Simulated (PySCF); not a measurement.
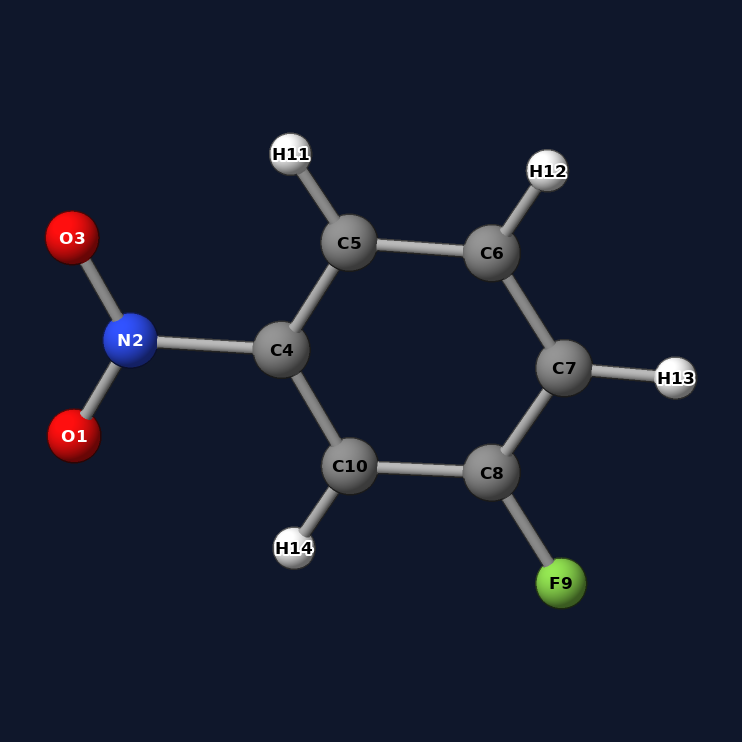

The questions are on isotropic NMR shieldings of the H atoms. The computed structure is the end point of a PBE0-D3(BJ)/def2-TZVP optimisation. No frequency run is at hand to confirm it as a minimum. Level of theory: GIAO ωB97X-D/pcSseg-2 NMR shielding, non-relativistic, IEF-PCM chloroform (PySCF 2.14.0).

> Which H atom is the most shielded (lowest chemical shift)?

H13 (23.64 ppm).

> Which H atom is the least shielded (highest chemical shift)?

H11 (22.90 ppm).

> How wide is the range of H shifts?

0.74 ppm.

List the isotropic NMR shieldings of the H atoms.

```csv
atom,σ (ppm)
H11,22.90
H12,23.55
H13,23.64
H14,23.02
```

The wB97X-D/pcSseg-2 NMR shielding run behind this (14 atoms in its input) took 2 min (wall time) on 2 threads of Intel Xeon at 2.7 GHz, with a peak memory of 2.8 GiB. The host was shared with other jobs, which can slow a run.
